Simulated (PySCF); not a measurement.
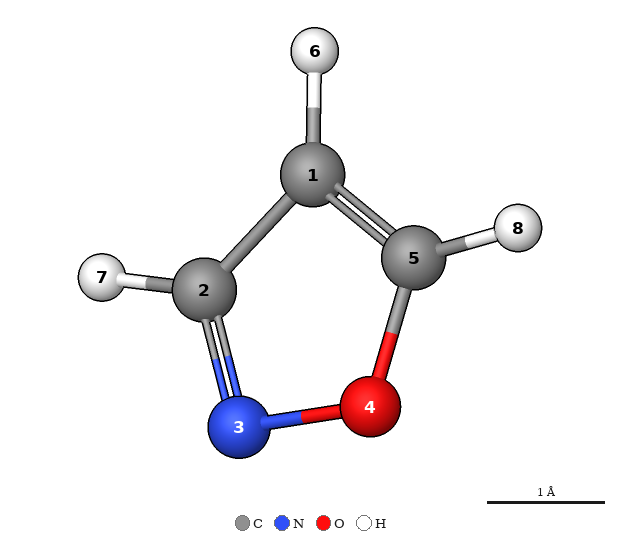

Numbered structure. The geometry was computed by an optimisation with PBE0-D3(BJ)/def2-SVP. No frequency run is at hand to confirm it as a minimum.

Give the bond lengths.

| bond | length (Å) | order |
| --- | --- | --- |
| C1–C2 | 1.422 | aromatic |
| C1–C5 | 1.361 | aromatic |
| C1–H6 | 1.086 | single |
| C2–N3 | 1.307 | aromatic |
| C2–H7 | 1.090 | single |
| N3–O4 | 1.361 | aromatic |
| O4–C5 | 1.332 | aromatic |
| C5–H8 | 1.088 | single |

Cost: the PBE0-D3(BJ)/def2-SVP geometry optimisation behind this (8 atoms in its input) took 33 s of wall time on one thread (processor not recorded).
